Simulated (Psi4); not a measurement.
## Run report: GaHClO, molecular dynamics (part 1 of 2)

- system: GaHClO, multiplicity 2, SMILES [O][GaH][Cl]
- method: M06-2X/6-31G**, UKS (Psi4 1.11)

The geometry comes from this level: PBE0-D4/def2-TZVP (4 decimals).

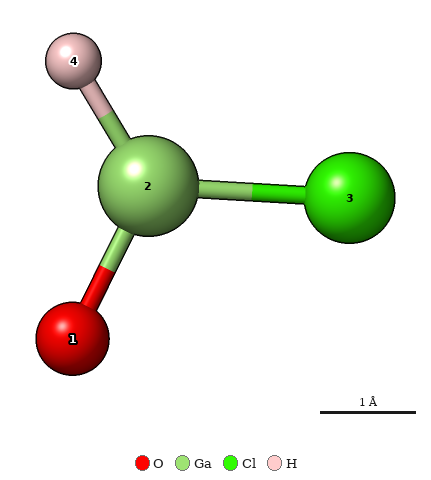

The structure as given in the input (ball-and-stick view, seen on its broad side; atoms are numbered from 1 in the order of the input). Sticks mark near contacts. Bond lengths as drawn: Cl–Ga 2.13 Å, Ga–H 1.54 Å and Ga–O 1.80 Å.

## Input (run.py)
```python
import numpy as np
from ase.calculators.psi4 import Psi4
from ase.io import read
from ase import units
from ase.md.velocitydistribution import MaxwellBoltzmannDistribution, Stationary
from ase.md.verlet import VelocityVerlet

a = read('clgaho.sdf')
calc = Psi4(atoms=a, method='m06-2x', basis='6-31G**', memory='1600MB', num_threads=1, charge=0, multiplicity=2, label='calc', reference='uks')
calc.psi4.set_options({'df_basis_scf': 'def2-universal-jkfit'})
a.calc = calc

MaxwellBoltzmannDistribution(a, temperature_K=600.0, rng=np.random.default_rng(527))
Stationary(a)
dyn = VelocityVerlet(a, 0.5 * units.fs)
def show():
    ep, ek = a.get_potential_energy(), a.get_kinetic_energy()
    print(f'step {dyn.nsteps:3d}  Epot {ep:14.6f}  Ekin {ek:9.6f}  Etot {ep + ek:14.6f} eV  T {a.get_temperature():7.1f} K')
dyn.attach(show)
dyn.run(40)
```

## File clgaho.sdf
```

     RDKit          3D

  4  3  0  0  0  0  0  0  0  0999 V2000
   -1.7398   -0.1177   -0.2122 O   0  0  0  0  0  1  0  0  0  0  0  0
    0.0309    0.1443   -0.0612 Ga  0  0  0  0  0  3  0  0  0  0  0  0
    1.0507   -1.5573    0.7088 Cl  0  0  0  0  0  0  0  0  0  0  0  0
    0.7137    1.4705   -0.4557 H   0  0  0  0  0  0  0  0  0  0  0  0
  2  1  1  0
  3  2  1  0
  4  2  1  0
M  RAD  1   1   2
M  END
$$$$
```

Machine: 1 thread of Intel Xeon @ 2.50GHz (Skylake/Cascade Lake), 96 GiB of memory available, shared host.

Launched with:
```bash
python run.py
```

## What the program printed
```
gradient() will perform analytic gradient computation.

   => Loading Basis Set <=

    Name: 6-31G**
    Role: ORBITAL
    Keyword: BASIS

         ---------------------------------------------------------
                                   SCF
                              UKS Reference
                        1 Threads,   1525 MiB Core
         ---------------------------------------------------------

  ==> Geometry <==

    Molecular point group: c1
    Full point group: C1

    Geometry (in Angstrom), charge = 0, multiplicity = 2:

       Center              X                  Y                   Z               Mass
    ------------   -----------------  -----------------  -----------------  -----------------
         O           -1.890674658633     0.112879601622    -0.243845067075    15.994914619570
         GA          -0.095949887811     0.512526860001    -0.245316508720    68.925573500000
         CL           1.037417326577    -1.108212593930     0.624569930191    34.968852682000
         H            0.572804903195     1.608628021408    -1.023621923137     1.007825032230

  Running in c1 symmetry.

  Rotational constants: A =      0.49343  B =      0.11598  C =      0.09399 [cm^-1]
  Rotational constants: A =  14792.77222  B =   3476.84741  C =   2817.79870 [MHz]
  Nuclear repulsion =  237.475652368882606

  Charge       = 0
  Multiplicity = 2
  Electrons    = 57
  Nalpha       = 29
  Nbeta        = 28

  ==> Algorithm <==

  SCF Algorithm Type is DF.
  DIIS enabled.
  MOM disabled.
  Fractional occupation disabled.
  Guess Type is SAD.
  Energy threshold   = 1.00e-08
  Density threshold  = 1.00e-08
  Integral threshold = 1.00e-12

  ==> Primary Basis <==

  Basis Set: 6-31G**
    Blend: 6-31G**
    Number of shells: 29
    Number of basis functions: 74
    Number of Cartesian functions: 74
    Spherical Harmonics?: false
    Max angular momentum: 2

  ==> DFT Potential <==

   => LibXC <=

    Version 7.1.2

   => Composite Functional: M06-2X <=

    Deriv               =              1
    GGA                 =           TRUE
    Meta                =           TRUE

    Exchange Hybrid     =           TRUE
    MP2 Hybrid          =          FALSE

   => Exchange Functionals <=

    1.0000   XC_HYB_MGGA_X_M06_2X

   => Exact (HF) Exchange <=

    0.5400               HF

   => Correlation Functionals <=

    1.0000   XC_MGGA_C_M06_2X

   => LibXC Density Thresholds  <==

    XC_MGGA_C_M06_2X:  1.00E-12
    XC_HYB_MGGA_X_M06_2X:  1.00E-15

   => Molecular Quadrature <=

    Radial Scheme          =       TREUTLER
    Pruning Scheme         =           NONE
    Nuclear Scheme         =       TREUTLER

    Blocking Scheme        =         OCTREE
    BS radius alpha        =              1
    Pruning alpha          =              1
    Radial Points          =             75
    Spherical Points       =            302
    Total Points           =          87307
    Total Blocks           =            744
    Max Points             =            256
    Max Functions          =             72
    Weights Tolerance      =       1.00E-15

   => Loading Basis Set <=

    Name: DEF2-UNIVERSAL-JKFIT
    Role: JKFIT
    Keyword: DF_BASIS_SCF

  ==> Integral Setup <==

  DFHelper Memory: AOs need 0.031 GiB; user supplied 0.770 GiB.
  SCF_SUBTYPE=INCORE selected. In-core MEM_DF algorithm will be used.
  Using in-core AOs.

  ==> MemDFJK: Density-Fitted J/K Matrices <==

    J tasked:                   Yes
    K tasked:                   Yes
    wK tasked:                   No
    Memory [MiB]:               788
    Algorithm:                 Core
    Schwarz Cutoff:           1E-12
    Mask sparsity (%):       1.8992
    Fitting Condition:        1E-10

   => Auxiliary Basis Set <=

  Basis Set: DEF2-UNIVERSAL-JKFIT
    Blend: DEF2-UNIVERSAL-JKFIT
    Number of shells: 129
    Number of basis functions: 639
    Number of Cartesian functions: 639
    Spherical Harmonics?: false
    Max angular momentum: 5

  Cached 100.0% of DFT collocation blocks in 0.348 [GiB].

  Minimum eigenvalue in the overlap matrix is 6.7963560741E-04.
  Reciprocal condition number of the overlap matrix is 1.1633411993E-04.
    Using symmetric orthogonalization.

  ==> Pre-Iterations <==

  SCF Guess: Superposition of Atomic Densities via on-the-fly atomic UHF (no occupation information).

   -------------------------
    Irrep   Nso     Nmo
   -------------------------
     A         74      74
   -------------------------
    Total      74      74
   -------------------------

  ==> Iterations <==

                           Total Energy        Delta E     RMS |[F,P]|

   @DF-UKS iter SAD: -2456.44348653427232   -2.45644e+03   0.00000e+00
   @DF-UKS iter   1: -2458.31837543117308   -1.87489e+00   4.15746e-02 DIIS/ADIIS
   @DF-UKS iter   2: -2429.49301879181439    2.88254e+01   1.38993e-01 ADIIS
   @DF-UKS iter   3: -2459.05571011543134   -2.95627e+01   3.48787e-02 DIIS/ADIIS
   @DF-UKS iter   4: -2460.00830559471706   -9.52595e-01   1.25129e-02 DIIS/ADIIS
   @DF-UKS iter   5: -2460.35255903972211   -3.44253e-01   7.37963e-03 DIIS/ADIIS
   @DF-UKS iter   6: -2460.50404402681806   -1.51485e-01   1.56338e-03 DIIS/ADIIS
   @DF-UKS iter   7: -2460.51556278328462   -1.15188e-02   3.28267e-04 DIIS/ADIIS
   @DF-UKS iter   8: -2460.51650034285012   -9.37560e-04   1.73691e-04 DIIS/ADIIS
   @DF-UKS iter   9: -2460.51676993422780   -2.69591e-04   7.14800e-05 DIIS
   @DF-UKS iter  10: -2460.51685598314771   -8.60489e-05   4.89486e-05 DIIS
   @DF-UKS iter  11: -2460.51693014649481   -7.41633e-05   3.74998e-05 DIIS
   @DF-UKS iter  12: -2460.51701944433216   -8.92978e-05   2.02063e-05 DIIS
   @DF-UKS iter  13: -2460.51704562632540   -2.61820e-05   1.22282e-05 DIIS
   @DF-UKS iter  14: -2460.51705347250163   -7.84618e-06   9.67817e-06 DIIS
   @DF-UKS iter  15: -2460.51705838950238   -4.91700e-06   9.00721e-06 DIIS
   @DF-UKS iter  16: -2460.51706746052469   -9.07102e-06   7.88966e-06 DIIS
   @DF-UKS iter  17: -2460.51708328237373   -1.58218e-05   5.72635e-06 DIIS
   @DF-UKS iter  18: -2460.51709332919745   -1.00468e-05   2.81587e-06 DIIS
   @DF-UKS iter  19: -2460.51709441883850   -1.08964e-06   1.26097e-06 DIIS
   @DF-UKS iter  20: -2460.51709459648964   -1.77651e-07   3.82496e-07 DIIS
   @DF-UKS iter  21: -2460.51709460006850   -3.57886e-09   1.73773e-07 DIIS
   @DF-UKS iter  22: -2460.51709460032043   -2.51930e-10   6.21158e-08 DIIS
   @DF-UKS iter  23: -2460.51709460034454   -2.41016e-11   1.60449e-08 DIIS
   @DF-UKS iter  24: -2460.51709460034817   -3.63798e-12   4.28853e-09 DIIS
  Energy and wave function converged.

  ==> Post-Iterations <==

   Electrons on quadrature grid:
      Nalpha   =   29.0000197653 ; deviation = 1.977e-05
      Nbeta    =   28.0000129697 ; deviation = 1.297e-05
      Ntotal   =   57.0000327350 ; deviation = 3.274e-05

   @Spin Contamination Metric:   4.878088885E-03
   @S^2 Expected:                7.500000000E-01
   @S^2 Observed:                7.548780889E-01
   @S   Expected:                5.000000000E-01
   @S   Observed:                5.000000000E-01

    Orbital Energies [Eh]
    ---------------------

    Alpha Occupied:

       1A   -374.806907     2A   -102.654628     3A    -46.705440
       4A    -41.467392     5A    -41.464751     6A    -41.463847
       7A    -19.704643     8A     -9.803657     9A     -7.525655
      10A     -7.521988    11A     -7.521428    12A     -5.832592
      13A     -4.108290    14A     -4.102816    15A     -4.100043
      16A     -1.110610    17A     -1.055629    18A     -1.051431
      19A     -1.049527    20A     -1.048132    21A     -1.023488
      22A     -0.901942    23A     -0.540716    24A     -0.494187
      25A     -0.446884    26A     -0.429780    27A     -0.419581
      28A     -0.392258    29A     -0.384138

    Alpha Virtual:

      30A     -0.046455    31A      0.009417    32A      0.037989
      33A      0.070999    34A      0.119182    35A      0.139093
      36A      0.214279    37A      0.240465    38A      0.392973
      39A      0.401031    40A      0.447335    41A      0.499265
      42A      0.532702    43A      0.547338    44A      0.568803
      45A      0.582158    46A      0.709121    47A      0.931667
      48A      0.938386    49A      0.944904    50A      0.962041
      51A      0.975142    52A      1.019200    53A      1.040733
      54A      1.043344    55A      1.180988    56A      1.282262
      57A      1.376295    58A      1.816471    59A      1.821044
      60A      1.924404    61A      1.929082    62A      2.072062
      63A      2.136977    64A      2.295567    65A      2.410229
      66A      2.924022    67A      2.935245    68A      3.002850
      69A      3.098072    70A      3.167323    71A      3.307980
      72A      3.633671    73A      4.339997    74A     73.875899

    Beta Occupied:

       1A   -374.807028     2A   -102.654428     3A    -46.705212
       4A    -41.467424     5A    -41.464448     6A    -41.463584
       7A    -19.688439     8A     -9.803592     9A     -7.525195
      10A     -7.521979    11A     -7.521264    12A     -5.832516
      13A     -4.108414    14A     -4.102447    15A     -4.099709
      16A     -1.070457    17A     -1.055140    18A     -1.051342
      19A     -1.048712    20A     -1.046783    21A     -0.978964
      22A     -0.900133    23A     -0.532719    24A     -0.430214
      25A     -0.422680    26A     -0.404178    27A     -0.381093
      28A     -0.379917

    Beta Virtual:

      29A     -0.096710    30A     -0.042426    31A      0.012745
      32A      0.045577    33A      0.072952    34A      0.120454
      35A      0.140366    36A      0.220122    37A      0.248932
      38A      0.393420    39A      0.403904    40A      0.449174
      41A      0.499973    42A      0.533099    43A      0.548684
      44A      0.569191    45A      0.585203    46A      0.711180
      47A      0.931873    48A      0.940850    49A      0.946499
      50A      0.966420    51A      1.017379    52A      1.035989
      53A      1.052725    54A      1.057891    55A      1.199336
      56A      1.284244    57A      1.392521    58A      1.863669
      59A      1.886806    60A      1.945950    61A      1.960577
      62A      2.088532    63A      2.138340    64A      2.305420
      65A      2.414081    66A      2.923288    67A      2.934238
      68A      3.003260    69A      3.099779    70A      3.167462
      71A      3.306506    72A      3.674507    73A      4.340394
      74A     73.875047

    Final Occupation by Irrep:
              A
    DOCC [    28 ]
    SOCC [     1 ]
    NA   [    29 ]
    NB   [    28 ]

  @DF-UKS Final Energy: -2460.51709460034817

   => Energetics <=

    Nuclear Repulsion Energy =            237.4756523688826064
    One-Electron Energy =               -3896.1108865926671569
    Two-Electron Energy =                1251.1515373278111838
    DFT Exchange-Correlation Energy =     -53.0333977043747211
    Empirical Dispersion Energy =           0.0000000000000000
    VV10 Nonlocal Energy =                  0.0000000000000000
    Total Energy =                      -2460.5170946003481731

  UHF NO Occupations:
  HONO-2 :   27  A 1.9992868
  HONO-1 :   28  A 1.9987257
  HONO-0 :   29  A 1.0000000
  LUNO+0 :   30  A 0.0012743
  LUNO+1 :   31  A 0.0007132
  LUNO+2 :   32  A 0.0003161
  LUNO+3 :   33  A 0.0001324

Computation Completed

Properties will be evaluated at   0.000000,   0.000000,   0.000000 [a0]

Properties computed using the SCF density matrix

 Multipole Moments:

 ------------------------------------------------------------------------------------
     Multipole            Electronic (a.u.)      Nuclear  (a.u.)        Total (a.u.)
 ------------------------------------------------------------------------------------

 L = 1.  Multiply by 2.5417464519 to convert [e a0] to [Debye]
 Dipole X            :          0.1248700            0.2060853            0.3309553
 Dipole Y            :          1.7298633           -0.8307550            0.8991084
 Dipole Z            :         -0.3317289            0.0727442           -0.2589847
 Magnitude           :                                                    0.9924718

 ------------------------------------------------------------------------------------

	total time  =         14 seconds =       0.23 minutes

         ------------------------------------------------------------
                                   SCF GRAD
         ------------------------------------------------------------

  ==> Geometry <==

    Molecular point group: c1
    Full point group: C1

    Geometry (in Angstrom), charge = 0, multiplicity = 2:

       Center              X                  Y                   Z               Mass
    ------------   -----------------  -----------------  -----------------  -----------------
         O           -1.890674658633     0.112879601622    -0.243845067075    15.994914619570
         GA          -0.095949887811     0.512526860001    -0.245316508720    68.925573500000
         CL           1.037417326577    -1.108212593930     0.624569930191    34.968852682000
         H            0.572804903195     1.608628021408    -1.023621923137     1.007825032230

  Nuclear repulsion =  237.475652368882606

  ==> Basis Set <==

  Basis Set: 6-31G**
    Blend: 6-31G**
    Number of shells: 29
    Number of basis functions: 74
    Number of Cartesian functions: 74
    Spherical Harmonics?: false
    Max angular momentum: 2

  ==> DFJKGrad: Density-Fitted SCF Gradients <==

    Gradient:                    1
    J tasked:                  Yes
    K tasked:                  Yes
    wK tasked:                  No
    Integrals threads:           1
    Memory [MiB]:             1144
    Schwarz Cutoff:          1E-12
    Fitting Condition:       1E-10

   => Auxiliary Basis Set <=

  Basis Set: DEF2-UNIVERSAL-JKFIT
    Blend: DEF2-UNIVERSAL-JKFIT
    Number of shells: 129
    Number of basis functions: 639
    Number of Cartesian functions: 639
    Spherical Harmonics?: false
    Max angular momentum: 5

  ==> DFT Potential <==

   => LibXC <=

    Version 7.1.2

   => Composite Functional: M06-2X <=

    Deriv               =              1
    GGA                 =           TRUE
    Meta                =           TRUE

    Exchange Hybrid     =           TRUE
    MP2 Hybrid          =          FALSE

   => Exchange Functionals <=

    1.0000   XC_HYB_MGGA_X_M06_2X

   => Exact (HF) Exchange <=

    0.5400               HF

   => Correlation Functionals <=

    1.0000   XC_MGGA_C_M06_2X

   => LibXC Density Thresholds  <==

    XC_MGGA_C_M06_2X:  1.00E-12
    XC_HYB_MGGA_X_M06_2X:  1.00E-15

   => Molecular Quadrature <=

    Radial Scheme          =       TREUTLER
    Pruning Scheme         =           NONE
    Nuclear Scheme         =       TREUTLER

    Blocking Scheme        =         OCTREE
    BS radius alpha        =              1
    Pruning alpha          =              1
    Radial Points          =             75
    Spherical Points       =            302
    Total Points           =          87307
    Total Blocks           =            744
    Max Points             =            256
    Max Functions          =             72
    Weights Tolerance      =       1.00E-15

  -Total Gradient:
     Atom            X                  Y                   Z
    ------   -----------------  -----------------  -----------------
       1       -0.010085546410    -0.005382566758    -0.001816922790
       2        0.014111864695     0.022749489563    -0.002282788935
       3        0.000548094036    -0.001753479950    -0.002096751991
       4       -0.005575732306    -0.015920373647     0.006075581929

	total time  =          2 seconds =       0.03 minutes
```

## Standard output
```
step   0  Epot  -66954.142571  Ekin  0.258595  Etot  -66953.883976 eV  T   500.1 K
step   1  Epot  -66954.139996  Ekin  0.256018  Etot  -66953.883978 eV  T   495.2 K
step   2  Epot  -66954.136030  Ekin  0.252064  Etot  -66953.883966 eV  T   487.5 K
step   3  Epot  -66954.131335  Ekin  0.247388  Etot  -66953.883947 eV  T   478.5 K
step   4  Epot  -66954.126700  Ekin  0.242768  Etot  -66953.883931 eV  T   469.5 K
step   5  Epot  -66954.122895  Ekin  0.238966  Etot  -66953.883929 eV  T   462.2 K
step   6  Epot  -66954.120520  Ekin  0.236572  Etot  -66953.883948 eV  T   457.6 K
step   7  Epot  -66954.119873  Ekin  0.235882  Etot  -66953.883992 eV  T   456.2 K
step   8  Epot  -66954.120890  Ekin  0.236832  Etot  -66953.884058 eV  T   458.1 K
step   9  Epot  -66954.123159  Ekin  0.239019  Etot  -66953.884140 eV  T   462.3 K
step  10  Epot  -66954.126017  Ekin  0.241789  Etot  -66953.884228 eV  T   467.6 K
step  11  Epot  -66954.128689  Ekin  0.244379  Etot  -66953.884311 eV  T   472.6 K
step  12  Epot  -66954.130448  Ekin  0.246068  Etot  -66953.884380 eV  T   475.9 K
step  13  Epot  -66954.130737  Ekin  0.246307  Etot  -66953.884430 eV  T   476.4 K
step  14  Epot  -66954.129256  Ekin  0.244797  Etot  -66953.884459 eV  T   473.5 K
step  15  Epot  -66954.125990  Ekin  0.241522  Etot  -66953.884469 eV  T   467.1 K
step  16  Epot  -66954.121179  Ekin  0.236716  Etot  -66953.884463 eV  T   457.8 K
step  17  Epot  -66954.115265  Ekin  0.230818  Etot  -66953.884447 eV  T   446.4 K
step  18  Epot  -66954.108812  Ekin  0.224385  Etot  -66953.884427 eV  T   434.0 K
step  19  Epot  -66954.102429  Ekin  0.218023  Etot  -66953.884406 eV  T   421.7 K
step  20  Epot  -66954.096693  Ekin  0.212303  Etot  -66953.884389 eV  T   410.6 K
step  21  Epot  -66954.092089  Ekin  0.207709  Etot  -66953.884379 eV  T   401.7 K
step  22  Epot  -66954.088965  Ekin  0.204586  Etot  -66953.884378 eV  T   395.7 K
step  23  Epot  -66954.087499  Ekin  0.203112  Etot  -66953.884387 eV  T   392.8 K
step  24  Epot  -66954.087686  Ekin  0.203280  Etot  -66953.884406 eV  T   393.2 K
```

The Psi4 run behind this (4 atoms in its input) took 11 min of wall time on one thread of Intel Xeon Platinum 8259CL (Skylake/Cascade Lake). The machine was shared with other jobs, which can slow a run.
